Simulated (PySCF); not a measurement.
**Single-point calculation, with input and output: TiHCl₃O**

- system: TiHCl₃O
- method: revPBE/def2-SVP, RKS (PySCF 2.14.0)

A bond length was changed on purpose from its optimised value. The run did not end well.

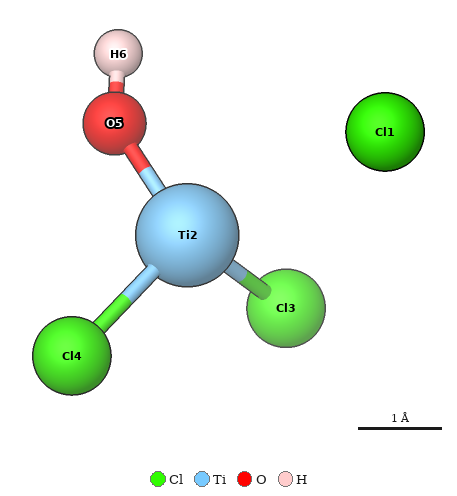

**Figure 1.** The input geometry (ball-and-stick view, seen at a tilt; atoms are numbered from 1 in the order of the input). Sticks mark near contacts.

Outcome

```json
{"quantity": "outcome", "value": "stopped at the time limit"}
{"quantity": "basis functions", "value": "104"}
{"quantity": "hardware", "value": "1 thread of Intel Xeon @ 2.50GHz (Skylake/Cascade Lake), 189 GiB of memory available, shared host"}
{"quantity": "wall time", "value": "6.7 min"}
{"quantity": "peak memory", "value": "0.66 GiB"}
```

Diagnosis

The run was cut off by its time limit, so the output is incomplete.

The input (input.py)
```python
from pyscf import gto, dft

mol = gto.M(
    atom='''
Cl  -2.868195  -1.218421   2.524392
Ti  -0.080580  -0.347470  -0.093680
Cl   1.757320  -1.362960   0.488070
Cl  -0.693400  -0.978720  -2.087950
O    0.191890   1.375840  -0.087440
H    0.454040   2.144630   0.420190
''',
    charge=0,
    max_memory=1860,
    verbose=3,
    basis='def2-svp',
)

myscf = dft.RKS(mol)
myscf.xc = 'revpbe'
myscf.conv_tol = 1e-10
myscf.grids.level = 5
myscf.kernel()
if not myscf.converged:
    myscf = myscf.newton().run(myscf.mo_coeff, myscf.mo_occ)

e_tot = myscf.e_tot
print('E = %.10f Eh' % e_tot)
```

Run as:
```bash
OMP_NUM_THREADS=1 python input.py
```

What the program printed
```
SCF not converged.
SCF energy = -2247.92209555144
```
